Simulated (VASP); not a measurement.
# Geometry relaxation, with input and output: LaTe (part 1 of 4)

- system: LaTe (2 atoms in the cell)
- method: Kohn-Sham DFT of a periodic cell, PBEsol, VASP PAW PBE potentials, recommended, no spin polarisation (VASP 6.6.1)

The structure was built on a prototype by a generator; it need not be a known phase.

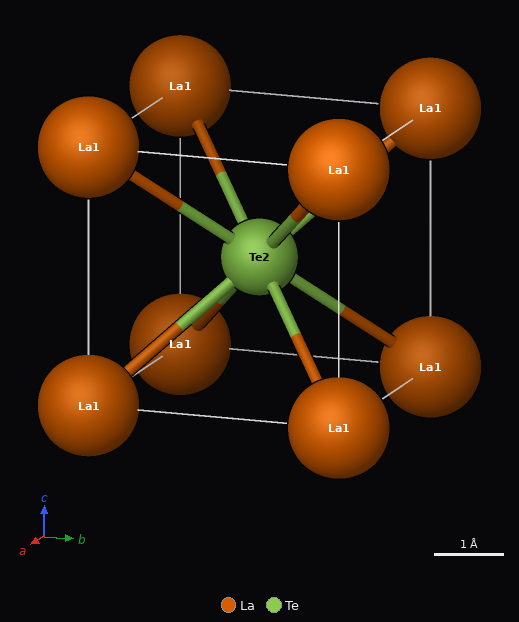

**Figure 1.** The starting structure (ball-and-stick view of the cell of the calculation, seen slightly off an axis; atoms are numbered from 1 in the order of the input). Near neighbours in the crystal (not all of them lie inside the picture): La has 8 Te at 3.35 Å; Te has 8 La at 3.35 Å.

Key numbers

| quantity | value |
| --- | --- |
| outcome | converged |
| space group (tolerance 0.01 Å) | Pm-3m (221) |
| electrons treated | 17 |
| free energy | −11.5409 eV |
| Fermi energy | 11.488 eV |
| gap on the k-point mesh | none (metallic) |
| pressure | 15.00 GPa |
| final volume | 49.39 Å³ |
| largest force (length of the vector) at the end | under 0.001 eV/Å |
| final cell | a = 3.669 Å, b = 3.669 Å, c = 3.669 Å, α = 90.00°, β = 90.00°, γ = 90.00° |
| hardware | 1 thread of Intel Xeon (Emerald Rapids), 192 GiB of memory available, shared host |
| wall time | 13 min |
| peak memory | 0.3 GiB |

Notes

The cell was relaxed to the target pressure of the input; what is minimised is then the enthalpy E + pV. The volume changed by more than 5 % on the plane waves of the start, so the result carries a basis error; a second relaxation from the end is advised.

INCAR
```
SYSTEM = LaTe
PREC = Accurate ; ENCUT = 600
EDIFF = 1E-7 ; ISMEAR = 0
SIGMA = 0.05 ; LREAL = .False.
LASPH = .True. ; NELM = 80
ALGO = Fast ; ISIF = 3
LWAVE = .False. ; LCHARG = .False.
GGA = PS ; IBRION = 2
NSW = 80 ; EDIFFG = -0.005
PSTRESS = 150.0
```

KPOINTS
```
Automatic mesh
0
Gamma
  12 12 12
  0 0 0
```

POSCAR
```
LaTe
1.0
    3.8716135446      0.0000000000      0.0000000000
    0.0000000000      3.8716135446      0.0000000000
    0.0000000000      0.0000000000      3.8716135446
La Te
1 1
Direct
    0.0000000000      0.0000000000      0.0000000000
    0.5000000000      0.5000000000      0.5000000000
```

Command:
```bash
cat potpaw_PBE.64/La/POTCAR potpaw_PBE.64/Te/POTCAR > POTCAR
mpirun -np 1 vasp_std > vasp.out
```

OSZICAR
```
N       E                     dE             d eps       ncg     rms          rms(c)
DAV:   1     0.150612482686E+03    0.15061E+03   -0.65767E+03  2016   0.193E+03
DAV:   2     0.132996601930E+01   -0.14928E+03   -0.14637E+03  2984   0.260E+02
DAV:   3    -0.102072235108E+02   -0.11537E+02   -0.11095E+02  2764   0.114E+02
DAV:   4    -0.118072712134E+02   -0.16000E+01   -0.13689E+01  3808   0.245E+01
DAV:   5    -0.119204559431E+02   -0.11318E+00   -0.10309E+00  3064   0.645E+00    0.408E+00
RMM:   6    -0.118951603585E+02    0.25296E-01   -0.63160E-02  2651   0.322E+00    0.244E+00
RMM:   7    -0.118905189052E+02    0.46415E-02   -0.10372E-01  2796   0.286E+00    0.277E-01
RMM:   8    -0.118894743073E+02    0.10446E-02   -0.22940E-02  2752   0.174E+00    0.135E-01
RMM:   9    -0.118907816033E+02   -0.13073E-02   -0.96886E-03  3054   0.697E-01    0.106E-01
RMM:  10    -0.118911701081E+02   -0.38850E-03   -0.31423E-03  3315   0.306E-01    0.106E-01
RMM:  11    -0.118913747090E+02   -0.20460E-03   -0.18035E-03  3338   0.176E-01    0.107E-01
RMM:  12    -0.118903400745E+02    0.10346E-02   -0.55283E-03  3108   0.703E-01    0.226E-01
RMM:  13    -0.118920721495E+02   -0.17321E-02   -0.12881E-02  3095   0.119E+00    0.286E-02
RMM:  14    -0.118922034547E+02   -0.13131E-03   -0.15571E-03  3179   0.265E-01    0.267E-02
RMM:  15    -0.118922925530E+02   -0.89098E-04   -0.78962E-04  3249   0.190E-01    0.295E-02
RMM:  16    -0.118923234570E+02   -0.30904E-04   -0.41464E-04  3211   0.115E-01    0.308E-02
RMM:  17    -0.118923550735E+02   -0.31617E-04   -0.32949E-04  3227   0.919E-02    0.256E-02
RMM:  18    -0.118923733969E+02   -0.18323E-04   -0.18730E-04  3095   0.650E-02    0.267E-02
RMM:  19    -0.118923946515E+02   -0.21255E-04   -0.16792E-04  3085   0.636E-02    0.270E-02
RMM:  20    -0.118924123542E+02   -0.17703E-04   -0.13629E-04  3112   0.793E-02    0.194E-02
RMM:  21    -0.118924276717E+02   -0.15318E-04   -0.12813E-04  3155   0.704E-02    0.133E-02
RMM:  22    -0.118924349236E+02   -0.72519E-05   -0.73014E-05  2884   0.460E-02    0.146E-02
RMM:  23    -0.118924413794E+02   -0.64558E-05   -0.61843E-05  2546   0.378E-02    0.164E-02
RMM:  24    -0.118924465430E+02   -0.51636E-05   -0.46895E-05  2668   0.380E-02    0.142E-02
RMM:  25    -0.118924506909E+02   -0.41479E-05   -0.41512E-05  2824   0.401E-02    0.984E-03
RMM:  26    -0.118924539014E+02   -0.32105E-05   -0.31221E-05  2737   0.350E-02    0.817E-03
RMM:  27    -0.118924560349E+02   -0.21335E-05   -0.29987E-05  3099   0.397E-02    0.476E-03
RMM:  28    -0.118924574966E+02   -0.14617E-05   -0.22849E-05  2860   0.347E-02    0.466E-03
RMM:  29    -0.118924585479E+02   -0.10512E-05   -0.17321E-05  2778   0.286E-02    0.569E-03
RMM:  30    -0.118924593681E+02   -0.82024E-06   -0.13533E-05  2739   0.249E-02    0.661E-03
RMM:  31    -0.118924602690E+02   -0.90089E-06   -0.99130E-06  2421   0.201E-02    0.637E-03
RMM:  32    -0.118924610331E+02   -0.76407E-06   -0.78274E-06  2223   0.175E-02    0.604E-03
RMM:  33    -0.118924616467E+02   -0.61366E-06   -0.58459E-06  2164   0.155E-02    0.561E-03
RMM:  34    -0.118924620984E+02   -0.45165E-06   -0.47467E-06  2119   0.140E-02    0.541E-03
RMM:  35    -0.118924624505E+02   -0.35212E-06   -0.36446E-06  2086   0.127E-02    0.522E-03
RMM:  36    -0.118924627043E+02   -0.25380E-06   -0.30349E-06  2059   0.117E-02    0.519E-03
RMM:  37    -0.118924628984E+02   -0.19414E-06   -0.23620E-06  2012   0.114E-02    0.520E-03
RMM:  38    -0.118924630753E+02   -0.17688E-06   -0.19965E-06  1963   0.101E-02    0.509E-03
RMM:  39    -0.118924632291E+02   -0.15378E-06   -0.14901E-06  1919   0.995E-03    0.456E-03
RMM:  40    -0.118924633349E+02   -0.10582E-06   -0.12743E-06  1889   0.980E-03    0.437E-03
RMM:  41    -0.118924632093E+02    0.12557E-06   -0.11660E-06  1897   0.116E-02    0.512E-03
RMM:  42    -0.118924633392E+02   -0.12983E-06   -0.88589E-07  1840   0.107E-02    0.486E-03
RMM:  43    -0.118924634374E+02   -0.98271E-07   -0.70640E-07  1779   0.104E-02
   1 F= -.64592511E+01 E0= -.64579843E+01  d E =-.645925E+01
       N       E                     dE             d eps       ncg     rms          rms(c)
DAV:   1    -0.216847475817E+02   -0.97923E+01   -0.45374E+02  2220   0.280E+02    0.253E+01
RMM:   2    -0.113626864674E+02    0.10322E+02   -0.17979E+01  2426   0.998E+01    0.128E+01
RMM:   3    -0.876515274514E+01    0.25975E+01   -0.25646E+01  2594   0.631E+01    0.548E+00
RMM:   4    -0.880300072111E+01   -0.37848E-01   -0.26950E+00  2591   0.263E+01    0.453E+00
RMM:   5    -0.894809072868E+01   -0.14509E+00   -0.14862E+00  2996   0.805E+00    0.518E+00
RMM:   6    -0.899718452043E+01   -0.49094E-01   -0.34454E-01  3076   0.403E+00    0.696E+00
RMM:   7    -0.895291390927E+01    0.44271E-01   -0.33857E-01  2592   0.103E+01    0.132E+00
RMM:   8    -0.897512563104E+01   -0.22212E-01   -0.40582E-01  2916   0.523E+00    0.147E+00
RMM:   9    -0.898673498256E+01   -0.11609E-01   -0.68035E-02  2978   0.218E+00    0.174E+00
RMM:  10    -0.899255947378E+01   -0.58245E-02   -0.39821E-02  3100   0.124E+00    0.217E+00
RMM:  11    -0.897903732821E+01    0.13522E-01   -0.44156E-02  2730   0.299E+00    0.925E-01
RMM:  12    -0.897995178797E+01   -0.91446E-03   -0.51340E-02  2991   0.192E+00    0.846E-01
RMM:  13    -0.898143749895E+01   -0.14857E-02   -0.14661E-02  3119   0.812E-01    0.841E-01
RMM:  14    -0.898280071023E+01   -0.13632E-02   -0.13181E-02  3266   0.550E-01    0.849E-01
RMM:  15    -0.898351460023E+01   -0.71389E-03   -0.72022E-03  2857   0.619E-01    0.757E-01
RMM:  16    -0.898376593498E+01   -0.25133E-03   -0.82389E-03  2980   0.513E-01    0.581E-01
RMM:  17    -0.898418127247E+01   -0.41534E-03   -0.70687E-03  2999   0.646E-01    0.380E-01
RMM:  18    -0.898489547045E+01   -0.71420E-03   -0.58570E-03  3023   0.504E-01    0.347E-01
RMM:  19    -0.898526406723E+01   -0.36860E-03   -0.32398E-03  3148   0.336E-01    0.375E-01
RMM:  20    -0.898551893388E+01   -0.25487E-03   -0.29568E-03  2985   0.286E-01    0.376E-01
RMM:  21    -0.898571590851E+01   -0.19697E-03   -0.22273E-03  2984   0.407E-01    0.350E-01
RMM:  22    -0.898615078831E+01   -0.43488E-03   -0.24467E-03  2955   0.422E-01    0.301E-01
RMM:  23    -0.898627622973E+01   -0.12544E-03   -0.12738E-03  3020   0.208E-01    0.304E-01
RMM:  24    -0.898643535516E+01   -0.15913E-03   -0.12434E-03  2931   0.190E-01    0.319E-01
RMM:  25    -0.898658796055E+01   -0.15261E-03   -0.87916E-04  2957   0.185E-01    0.230E-01
RMM:  26    -0.898727322637E+01   -0.68527E-03   -0.30275E-03  3450   0.588E-01    0.133E-01
RMM:  27    -0.898747127871E+01   -0.19805E-03   -0.95527E-04  3095   0.215E-01    0.160E-01
RMM:  28    -0.898765334900E+01   -0.18207E-03   -0.88047E-04  3095   0.179E-01    0.153E-01
RMM:  29    -0.898780279502E+01   -0.14945E-03   -0.62617E-04  2929   0.168E-01    0.157E-01
RMM:  30    -0.898809461166E+01   -0.29182E-03   -0.11586E-03  3118   0.281E-01    0.131E-01
RMM:  31    -0.898819638669E+01   -0.10178E-03   -0.54464E-04  3014   0.162E-01    0.128E-01
RMM:  32    -0.898838279286E+01   -0.18641E-03   -0.99354E-04  3164   0.249E-01    0.821E-02
RMM:  33    -0.898852234388E+01   -0.13955E-03   -0.76174E-04  3239   0.245E-01    0.442E-02
RMM:  34    -0.898859103976E+01   -0.68696E-04   -0.53980E-04  3116   0.137E-01    0.446E-02
RMM:  35    -0.898864743109E+01   -0.56391E-04   -0.41257E-04  3016   0.132E-01    0.404E-02
RMM:  36    -0.898870502598E+01   -0.57595E-04   -0.40254E-04  3114   0.129E-01    0.351E-02
RMM:  37    -0.898876989709E+01   -0.64871E-04   -0.46767E-04  3149   0.167E-01    0.234E-02
RMM:  38    -0.898881404512E+01   -0.44148E-04   -0.37446E-04  3100   0.140E-01    0.170E-02
RMM:  39    -0.898884636676E+01   -0.32322E-04   -0.30407E-04  3111   0.114E-01    0.129E-02
RMM:  40    -0.898887448534E+01   -0.28119E-04   -0.27456E-04  3124   0.114E-01    0.566E-03
RMM:  41    -0.898889448871E+01   -0.20003E-04   -0.19753E-04  2757   0.829E-02    0.430E-03
RMM:  42    -0.898891166066E+01   -0.17172E-04   -0.16866E-04  2651   0.690E-02    0.483E-03
RMM:  43    -0.898892421641E+01   -0.12556E-04   -0.12445E-04  2332   0.597E-02    0.631E-03
RMM:  44    -0.898893545260E+01   -0.11236E-04   -0.11283E-04  2121   0.515E-02    0.774E-03
RMM:  45    -0.898894344299E+01   -0.79904E-05   -0.81748E-05  2044   0.460E-02    0.949E-03
RMM:  46    -0.898895120688E+01   -0.77639E-05   -0.79761E-05  2021   0.416E-02    0.110E-02
RMM:  47    -0.898895684940E+01   -0.56425E-05   -0.56712E-05  1976   0.384E-02    0.121E-02
RMM:  48    -0.898896263614E+01   -0.57867E-05   -0.59410E-05  1958   0.354E-02    0.133E-02
RMM:  49    -0.898896655548E+01   -0.39193E-05   -0.40550E-05  1906   0.326E-02    0.143E-02
RMM:  50    -0.898897103880E+01   -0.44833E-05   -0.46124E-05  1862   0.304E-02    0.152E-02
RMM:  51    -0.898897391494E+01   -0.28761E-05   -0.30017E-05  1829   0.284E-02    0.160E-02
RMM:  52    -0.898897771278E+01   -0.37978E-05   -0.37432E-05  1840   0.272E-02    0.166E-02
RMM:  53    -0.898897995970E+01   -0.22469E-05   -0.23027E-05  1811   0.260E-02    0.172E-02
RMM:  54    -0.898898300747E+01   -0.30478E-05   -0.31278E-05  1776   0.247E-02    0.177E-02
RMM:  55    -0.898898472884E+01   -0.17214E-05   -0.18236E-05  1685   0.235E-02    0.183E-02
RMM:  56    -0.898898728717E+01   -0.25583E-05   -0.26734E-05  1638   0.222E-02    0.187E-02
RMM:  57    -0.898898841461E+01   -0.11274E-05   -0.14467E-05  1729   0.227E-02    0.186E-02
RMM:  58    -0.898899103844E+01   -0.26238E-05   -0.23671E-05  1705   0.216E-02    0.186E-02
RMM:  59    -0.898899279470E+01   -0.17563E-05   -0.12458E-05  1692   0.228E-02    0.182E-02
RMM:  60    -0.898899448339E+01   -0.16887E-05   -0.21182E-05  1700   0.219E-02    0.187E-02
RMM:  61    -0.898899564544E+01   -0.11620E-05   -0.10148E-05  1646   0.199E-02    0.188E-02
RMM:  62    -0.898899777798E+01   -0.21325E-05   -0.19441E-05  1659   0.205E-02    0.191E-02
RMM:  63    -0.898899780353E+01   -0.25555E-07   -0.84459E-06  1660   0.184E-02    0.203E-02
RMM:  64    -0.898899889103E+01   -0.10875E-05   -0.17614E-05  1604   0.156E-02    0.215E-02
RMM:  65    -0.898899933090E+01   -0.43987E-06   -0.71554E-06  1580   0.148E-02    0.218E-02
RMM:  66    -0.898900119367E+01   -0.18628E-05   -0.16324E-05  1508   0.131E-02    0.215E-02
RMM:  67    -0.898900093166E+01    0.26201E-06   -0.62210E-06  1529   0.141E-02    0.227E-02
RMM:  68    -0.898900228496E+01   -0.13533E-05   -0.15135E-05  1496   0.139E-02    0.228E-02
RMM:  69    -0.898900370677E+01   -0.14218E-05   -0.55815E-06  1515   0.136E-02    0.218E-02
RMM:  70    -0.898900585442E+01   -0.21476E-05   -0.14631E-05  1614   0.157E-02    0.206E-02
RMM:  71    -0.898900864627E+01   -0.27919E-05   -0.74008E-06  1964   0.250E-02    0.181E-02
RMM:  72    -0.898901236881E+01   -0.37225E-05   -0.16495E-05  2048   0.264E-02    0.161E-02
RMM:  73    -0.898901480209E+01   -0.24333E-05   -0.72248E-06  2145   0.270E-02    0.143E-02
RMM:  74    -0.898901795522E+01   -0.31531E-05   -0.16441E-05  2219   0.281E-02    0.125E-02
RMM:  75    -0.898901927468E+01   -0.13195E-05   -0.57291E-06  2086   0.232E-02    0.117E-02
RMM:  76    -0.898902211963E+01   -0.28450E-05   -0.16776E-05  2225   0.296E-02    0.960E-03
RMM:  77    -0.898902395757E+01   -0.18379E-05   -0.82256E-06  2390   0.303E-02    0.777E-03
RMM:  78    -0.898902608628E+01   -0.21287E-05   -0.16622E-05  2311   0.283E-02    0.586E-03
RMM:  79    -0.898902673728E+01   -0.65100E-06   -0.55496E-06  2156   0.230E-02    0.471E-03
RMM:  80    -0.898902811610E+01   -0.13788E-05   -0.13564E-05  1983   0.228E-02
   2 F= -.54214188E+01 E0= -.54206767E+01  d E =0.103783E+01
       N       E                     dE             d eps       ncg     rms          rms(c)
DAV:   1    -0.206636939364E+02   -0.11675E+02   -0.18596E+02  2748   0.128E+02    0.292E+01
RMM:   2     0.627509438203E+01    0.26939E+02   -0.47740E+01  2708   0.238E+02    0.536E+00
RMM:   3     0.159739601383E+01   -0.46777E+01   -0.33795E+01  2922   0.654E+01    0.358E+00
RMM:   4     0.899026843536E+00   -0.69837E+00   -0.96922E+00  2855   0.250E+01    0.323E+00
RMM:   5     0.320236241782E+00   -0.57879E+00   -0.10808E+01  2873   0.172E+01    0.162E+00
RMM:   6    -0.201404529089E+00   -0.52164E+00   -0.64903E+00  2880   0.106E+01    0.116E+00
RMM:   7    -0.503759488603E+00   -0.30235E+00   -0.35101E+00  2967   0.125E+01    0.140E+00
RMM:   8    -0.676205322560E+00   -0.17245E+00   -0.10852E+00  2873   0.785E+00    0.471E-01
RMM:   9    -0.969459650855E+00   -0.29325E+00   -0.26189E+00  2973   0.653E+00    0.886E-01
RMM:  10    -0.123861706979E+01   -0.26916E+00   -0.21150E+00  3129   0.485E+00    0.125E+00
RMM:  11    -0.147677057246E+01   -0.23815E+00   -0.19392E+00  3178   0.423E+00    0.145E+00
RMM:  12    -0.180593567968E+01   -0.32917E+00   -0.29535E+00  3041   0.437E+00    0.189E+00
RMM:  13    -0.200776339542E+01   -0.20183E+00   -0.17311E+00  3039   0.437E+00    0.219E+00
RMM:  14    -0.215735442370E+01   -0.14959E+00   -0.13663E+00  3220   0.361E+00    0.236E+00
RMM:  15    -0.233279672548E+01   -0.17544E+00   -0.13028E+00  2941   0.382E+00    0.262E+00
RMM:  16    -0.248275322470E+01   -0.14996E+00   -0.14638E+00  2926   0.377E+00    0.269E+00
RMM:  17    -0.266711699395E+01   -0.18436E+00   -0.17888E+00  3017   0.363E+00    0.291E+00
RMM:  18    -0.283739333506E+01   -0.17028E+00   -0.13811E+00  2968   0.337E+00    0.302E+00
RMM:  19    -0.297824605701E+01   -0.14085E+00   -0.19162E+00  3273   0.380E+00    0.307E+00
RMM:  20    -0.292151990859E+01    0.56726E-01   -0.17312E+00  3473   0.632E+00    0.250E+00
RMM:  21    -0.303800168021E+01   -0.11648E+00   -0.12928E+00  3417   0.365E+00    0.241E+00
RMM:  22    -0.321964920415E+01   -0.18165E+00   -0.14460E+00  3064   0.359E+00    0.274E+00
RMM:  23    -0.330230476797E+01   -0.82656E-01   -0.12052E+00  3074   0.311E+00    0.270E+00
RMM:  24    -0.335206532130E+01   -0.49761E-01   -0.71211E-01  3080   0.273E+00    0.270E+00
RMM:  25    -0.339172708374E+01   -0.39662E-01   -0.44646E-01  3131   0.247E+00    0.271E+00
RMM:  26    -0.343021759658E+01   -0.38491E-01   -0.29053E-01  2909   0.238E+00    0.277E+00
RMM:  27    -0.353782710024E+01   -0.10761E+00   -0.33754E-01  3430   0.299E+00    0.299E+00
RMM:  28    -0.355949315617E+01   -0.21666E-01   -0.49169E-01  2950   0.258E+00    0.295E+00
RMM:  29    -0.354130214181E+01    0.18191E-01   -0.31352E-01  3444   0.295E+00    0.278E+00
RMM:  30    -0.351659150675E+01    0.24711E-01   -0.51599E-01  3461   0.324E+00    0.255E+00
RMM:  31    -0.350776089357E+01    0.88306E-02   -0.32847E-01  3416   0.271E+00    0.240E+00
RMM:  32    -0.351142268236E+01   -0.36618E-02   -0.10639E-01  3060   0.217E+00    0.238E+00
RMM:  33    -0.354845398560E+01   -0.37031E-01   -0.10988E-01  3218   0.241E+00    0.252E+00
RMM:  34    -0.351726010137E+01    0.31194E-01   -0.36152E-01  3452   0.299E+00    0.224E+00
RMM:  35    -0.345366869086E+01    0.63591E-01   -0.64479E-01  3465   0.468E+00    0.161E+00
RMM:  36    -0.343274217680E+01    0.20927E-01   -0.20027E-01  3463   0.294E+00    0.134E+00
RMM:  37    -0.345801114507E+01   -0.25269E-01   -0.81239E-02  3155   0.205E+00    0.133E+00
RMM:  38    -0.348983527375E+01   -0.31824E-01   -0.14485E-01  3052   0.207E+00    0.135E+00
RMM:  39    -0.352366907658E+01   -0.33834E-01   -0.34666E-01  3122   0.200E+00    0.139E+00
RMM:  40    -0.360420122047E+01   -0.80532E-01   -0.25465E-01  2977   0.192E+00    0.147E+00
RMM:  41    -0.366011333702E+01   -0.55912E-01   -0.60127E-01  3035   0.216E+00    0.154E+00
RMM:  42    -0.370395840191E+01   -0.43845E-01   -0.45419E-01  3129   0.193E+00    0.157E+00
RMM:  43    -0.375370146520E+01   -0.49743E-01   -0.48164E-01  2991   0.189E+00    0.159E+00
RMM:  44    -0.379425754626E+01   -0.40556E-01   -0.38225E-01  3082   0.192E+00    0.157E+00
RMM:  45    -0.381820682580E+01   -0.23949E-01   -0.32531E-01  3422   0.197E+00    0.152E+00
RMM:  46    -0.383008405590E+01   -0.11877E-01   -0.23204E-01  3446   0.195E+00    0.144E+00
RMM:  47    -0.384041596756E+01   -0.10332E-01   -0.25273E-01  3459   0.201E+00    0.133E+00
RMM:  48    -0.384289480374E+01   -0.24788E-02   -0.43076E-01  3473   0.295E+00    0.101E+00
RMM:  49    -0.385184584920E+01   -0.89510E-02   -0.43658E-01  3473   0.324E+00    0.646E-01
RMM:  50    -0.386088622316E+01   -0.90404E-02   -0.20980E-01  3473   0.249E+00    0.445E-01
RMM:  51    -0.387180381780E+01   -0.10918E-01   -0.21999E-02  3369   0.177E+00    0.437E-01
RMM:  52    -0.390465786214E+01   -0.32854E-01   -0.37678E-01  3461   0.204E+00    0.397E-01
RMM:  53    -0.390915071861E+01   -0.44929E-02   -0.56854E-02  3170   0.171E+00    0.393E-01
RMM:  54    -0.391413125425E+01   -0.49805E-02   -0.53505E-02  3028   0.161E+00    0.395E-01
RMM:  55    -0.391311955695E+01    0.10117E-02    0.83109E-03  3066   0.156E+00    0.406E-01
RMM:  56    -0.391871383796E+01   -0.55943E-02   -0.68884E-02  3073   0.147E+00    0.399E-01
```
